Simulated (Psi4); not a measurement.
## Run report: GeClF, geometry relaxation (part 1 of 3)

GeClF, SMILES [F][Ge][Cl], computed with SCAN/def2-TZVP, RKS (Psi4 1.11).

The run did not end well. The geometry comes from this level: PBE0-D4/def2-TZVP.

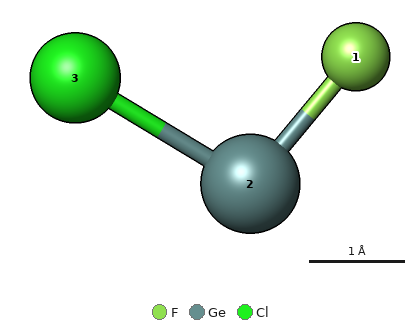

Fig. 1: The structure as given in the input (ball-and-stick view, seen on its broad side; atoms are numbered from 1 in the order of the input). Sticks mark near contacts. Bond lengths as drawn: Cl–Ge 2.18 Å and F–Ge 1.75 Å.

The input (job.in):
```
memory 1600 mb

molecule geom {
  F      0.110400     1.418700     0.206200
  Ge    -0.762800     0.035600    -0.410300
  Cl     0.641600    -1.519100     0.191000
  symmetry c1
}

set {
  basis                def2-TZVP
  puream               true
  scf_type             pk
  dft_radial_points    35
  dft_spherical_points 110
  g_convergence        gau_tight
  geom_maxiter         50
}

optimize('scan')
```

Machine: 1 thread of Intel Xeon @ 2.50GHz (Skylake/Cascade Lake), 12 GiB of memory available, shared host.

Run as:
```bash
psi4 -i job.in -o job.out -n 1
```

Log:
```
Psi4 1.11 release

gradient() will perform analytic gradient computation.

   => Loading Basis Set <=

    Name: DEF2-TZVP
    Role: ORBITAL
    Keyword: BASIS

         ---------------------------------------------------------
                                   SCF
                              RKS Reference
                        1 Threads,   1525 MiB Core
         ---------------------------------------------------------

  ==> Geometry <==

    Molecular point group: c1
    Full point group: Cs

    Geometry (in Angstrom), charge = 0, multiplicity = 1:

       Center              X                  Y                   Z               Mass
    ------------   -----------------  -----------------  -----------------  -----------------
         F            0.487872817879     1.609328188104     0.000000000000    18.998403162730
         GE          -0.573631200357     0.220542632566    -0.000000000000    73.921177761000
         CL           0.947548658401    -1.340548324844     0.000000000000    34.968852682000

  Running in c1 symmetry.

  Rotational constants: A =      0.41908  B =      0.12426  C =      0.09584 [cm^-1]
  Rotational constants: A =  12563.66539  B =   3725.36707  C =   2873.36067 [MHz]
  Nuclear repulsion =  246.377351934708940

  Charge       = 0
  Multiplicity = 1
  Electrons    = 58
  Nalpha       = 29
  Nbeta        = 29

  ==> Algorithm <==

  SCF Algorithm Type is PK.
  DIIS enabled.
  MOM disabled.
  Fractional occupation disabled.
  Guess Type is SAD.
  Energy threshold   = 1.00e-08
  Density threshold  = 1.00e-08
  Integral threshold = 1.00e-12

  ==> Primary Basis <==

  Basis Set: DEF2-TZVP
    Blend: DEF2-TZVP
    Number of shells: 40
    Number of basis functions: 116
    Number of Cartesian functions: 133
    Spherical Harmonics?: true
    Max angular momentum: 3

  ==> DFT Potential <==

   => LibXC <=

    Version 7.1.2

   => Composite Functional: SCAN <=

    Deriv               =              1
    GGA                 =           TRUE
    Meta                =           TRUE

    Exchange Hybrid     =          FALSE
    MP2 Hybrid          =          FALSE

   => Exchange Functionals <=

    1.0000   XC_MGGA_X_SCAN

   => Correlation Functionals <=

    1.0000   XC_MGGA_C_SCAN

   => LibXC Density Thresholds  <==

    XC_MGGA_C_SCAN:  1.00E-15
    XC_MGGA_X_SCAN:  1.00E-15

   => Molecular Quadrature <=

    Radial Scheme          =       TREUTLER
    Pruning Scheme         =           NONE
    Nuclear Scheme         =       TREUTLER

    Blocking Scheme        =         OCTREE
    BS radius alpha        =              1
    Pruning alpha          =              1
    Radial Points          =             35
    Spherical Points       =            110
    Total Points           =          11028
    Total Blocks           =            122
    Max Points             =            252
    Max Functions          =            109
    Weights Tolerance      =       1.00E-15

  ==> Integral Setup <==

  Using in-core PK algorithm.
   Calculation information:
      Number of atoms:                   3
      Number of AO shells:              40
      Number of primitives:             85
      Number of atomic orbitals:       133
      Number of basis functions:       116

      Integral cutoff                 1.00e-12
      Number of threads:                 1

  Performing in-core PK
  Using 46056582 doubles for integral storage.
  We computed 279222 shell quartets total.
  Whereas there are 336610 unique shell quartets.

  ==> DiskJK: Disk-Based J/K Matrices <==

    J tasked:                  Yes
    K tasked:                   No
    wK tasked:                  No
    Memory [MiB]:             1067
    Schwarz Cutoff:          1E-12

  Cached 100.0% of DFT collocation blocks in 0.075 [GiB].

  Minimum eigenvalue in the overlap matrix is 7.6415013444E-03.
  Reciprocal condition number of the overlap matrix is 1.8857042185E-03.
    Using symmetric orthogonalization.

  ==> Pre-Iterations <==

  SCF Guess: Superposition of Atomic Densities via on-the-fly atomic UHF (no occupation information).

   -------------------------
    Irrep   Nso     Nmo
   -------------------------
     A        116     116
   -------------------------
    Total     116     116
   -------------------------

  ==> Iterations <==

                        Total Energy        Delta E     RMS |[F,P]|

   @RKS iter SAD: -2633.99381954367391   -2.63399e+03   0.00000e+00
   @RKS iter   1: -2635.93986130328176   -1.94604e+00   2.65865e-02 ADIIS/DIIS
   @RKS iter   2: -2631.04226786262279    4.89759e+00   6.02536e-02 ADIIS/DIIS
   @RKS iter   3: -2637.34030763715327   -6.29804e+00   7.11851e-03 ADIIS/DIIS
   @RKS iter   4: -2637.42997719982804   -8.96696e-02   1.16743e-03 ADIIS/DIIS
   @RKS iter   5: -2637.43517743470238   -5.20023e-03   7.97955e-04 ADIIS/DIIS
   @RKS iter   6: -2637.43856757937101   -3.39014e-03   1.35832e-04 ADIIS/DIIS
   @RKS iter   7: -2637.43865728106312   -8.97017e-05   9.40526e-05 DIIS
   @RKS iter   8: -2637.43869942746733   -4.21464e-05   1.64510e-05 DIIS
   @RKS iter   9: -2637.43870049545922   -1.06799e-06   5.24374e-06 DIIS
   @RKS iter  10: -2637.43870071002584   -2.14567e-07   4.96726e-07 DIIS
   @RKS iter  11: -2637.43870071124229   -1.21645e-09   1.95639e-07 DIIS
   @RKS iter  12: -2637.43870071149513   -2.52840e-10   4.89521e-08 DIIS
   @RKS iter  13: -2637.43870071150786   -1.27329e-11   8.56052e-09 DIIS
  Energy and wave function converged.

  ==> Post-Iterations <==

   Electrons on quadrature grid:
      Ntotal   =   58.0003211018 ; deviation = 3.211e-04

    Orbital Energies [Eh]
    ---------------------

    Doubly Occupied:

       1A   -398.299439     2A   -101.295231     3A    -49.682201
       4A    -44.176767     5A    -44.176360     6A    -44.175845
       7A    -24.506193     8A     -9.390285     9A     -7.116119
      10A     -7.112130    11A     -7.109592    12A     -6.246107
      13A     -4.395084    14A     -4.390400    15A     -4.386658
      16A     -1.201361    17A     -1.186778    18A     -1.186440
      19A     -1.183865    20A     -1.179995    21A     -1.105271
      22A     -0.784527    23A     -0.506702    24A     -0.400446
      25A     -0.386220    26A     -0.381096    27A     -0.317154
      28A     -0.305729    29A     -0.279389

    Virtual:

      30A     -0.131367    31A     -0.025139    32A     -0.006130
      33A      0.171702    34A      0.181940    35A      0.213134
      36A      0.221031    37A      0.225321    38A      0.244906
      39A      0.275782    40A      0.299928    41A      0.335801
      42A      0.369471    43A      0.380608    44A      0.407372
      45A      0.417073    46A      0.438602    47A      0.530610
      48A      0.540620    49A      0.571335    50A      0.632828
      51A      0.668395    52A      0.704429    53A      0.856940
      54A      0.870690    55A      0.877674    56A      0.918300
      57A      0.997435    58A      1.001426    59A      1.002293
      60A      1.065547    61A      1.101143    62A      1.107226
      63A      1.135452    64A      1.179705    65A      1.278600
      66A      1.361905    67A      1.772023    68A      1.778189
      69A      1.868029    70A      1.886600    71A      1.891794
      72A      2.004893    73A      2.009118    74A      2.103823
      75A      2.106916    76A      2.115073    77A      2.151009
      78A      2.251241    79A      2.267877    80A      2.274107
      81A      2.288141    82A      2.297066    83A      2.358514
      84A      2.376463    85A      2.445098    86A      2.624858
      87A      2.649660    88A      2.690929    89A      2.744999
      90A      2.799967    91A      2.828674    92A      3.281805
      93A      3.346380    94A      3.447348    95A      3.681408
      96A      3.960690    97A      3.997788    98A      4.721720
      99A      5.398894   100A      6.980621   101A      6.984601
     102A      7.009161   103A      7.010547   104A      7.036656
     105A      7.060935   106A      7.067825   107A      8.359103
     108A      8.362020   109A      8.580806   110A      8.606773
     111A      8.943311   112A     10.757661   113A     10.762567
     114A     11.024013   115A     24.951777   116A     56.863129

    Final Occupation by Irrep:
              A
    DOCC [    29 ]
    NA   [    29 ]
    NB   [    29 ]

  @RKS Final Energy: -2637.43870071150786

   => Energetics <=

    Nuclear Repulsion Energy =            246.3773519347089405
    One-Electron Energy =               -4161.2300374922060655
    Two-Electron Energy =                1395.4799378332581909
    DFT Exchange-Correlation Energy =    -118.0659529872689006
    Empirical Dispersion Energy =           0.0000000000000000
    VV10 Nonlocal Energy =                  0.0000000000000000
    Total Energy =                      -2637.4387007115078632

Computation Completed

Properties will be evaluated at   0.000000,   0.000000,   0.000000 [a0]

Properties computed using the SCF density matrix

 Multipole Moments:

 ------------------------------------------------------------------------------------
     Multipole            Electronic (a.u.)      Nuclear  (a.u.)        Total (a.u.)
 ------------------------------------------------------------------------------------

 L = 1.  Multiply by 2.5417464519 to convert [e a0] to [Debye]
 Dipole X            :         -4.8842441            4.0496531           -0.8345909
 Dipole Y            :          2.3056998           -2.3583850           -0.0526852
 Dipole Z            :          0.0000000            0.0000000            0.0000000
 Magnitude           :                                                    0.8362522

 ------------------------------------------------------------------------------------

	total time  =          9 seconds =       0.15 minutes

         ------------------------------------------------------------
                                   SCF GRAD
         ------------------------------------------------------------

  ==> Geometry <==

    Molecular point group: c1
    Full point group: Cs

    Geometry (in Angstrom), charge = 0, multiplicity = 1:

       Center              X                  Y                   Z               Mass
    ------------   -----------------  -----------------  -----------------  -----------------
         F            0.487872817879     1.609328188104     0.000000000000    18.998403162730
         GE          -0.573631200357     0.220542632566    -0.000000000000    73.921177761000
         CL           0.947548658401    -1.340548324844     0.000000000000    34.968852682000

  Nuclear repulsion =  246.377351934708940

  ==> Basis Set <==

  Basis Set: DEF2-TZVP
    Blend: DEF2-TZVP
    Number of shells: 40
    Number of basis functions: 116
    Number of Cartesian functions: 133
    Spherical Harmonics?: true
    Max angular momentum: 3

  ==> DirectJKGrad: Integral-Direct SCF Gradients <==

    Gradient:                    1
    J tasked:                  Yes
    K tasked:                   No
    wK tasked:                  No
    Integrals threads:           1
    Schwarz Cutoff:          1E-12

   => Molecular Quadrature <=

    Radial Scheme          =       TREUTLER
    Pruning Scheme         =           NONE
    Nuclear Scheme         =       TREUTLER

    Blocking Scheme        =         OCTREE
    BS radius alpha        =              1
    Pruning alpha          =              1
    Radial Points          =             35
    Spherical Points       =            110
    Total Points           =          11028
    Total Blocks           =            122
    Max Points             =            252
    Max Functions          =            109
    Weights Tolerance      =       1.00E-15

  -Total Gradient:
     Atom            X                  Y                   Z
    ------   -----------------  -----------------  -----------------
       1        0.002471847709     0.005773948017    -0.000000000000
       2       -0.036445990698    -0.009352044540    -0.000000000001
       3       -0.073708520496     0.074122645595     0.000000000000

	total time  =         25 seconds =       0.42 minutes

    			-----------------------------------------

    			 OPTKING 3.0: for geometry optimizations

    			        with contributions from

    			-----------------------------------------

	                            ===> Fragment 1 <==

	 Z (Atomic Numbers)          Masses                          Geom
	       9.000000            18.998403          0.92194601  3.04118952  0.00000000
	      32.000000            73.921178         -1.08400587  0.41676517 -0.00000000
	      17.000000            34.968853          1.79060745 -2.53326919  0.00000000

	 - Coordinate -           - BOHR/RAD -       - ANG/DEG -
	 R(1,2)           =         3.303248           1.748003
	 R(2,3)           =         4.118993           2.179677
	 B(1,2,3)         =         1.716527          98.349741
```

The Psi4 run behind this (3 atoms in its input) was stopped at its time limit after 7.2 min of wall time on one thread of Intel Xeon Platinum 8259CL (Skylake/Cascade Lake). The machine was shared, so the time is rough.
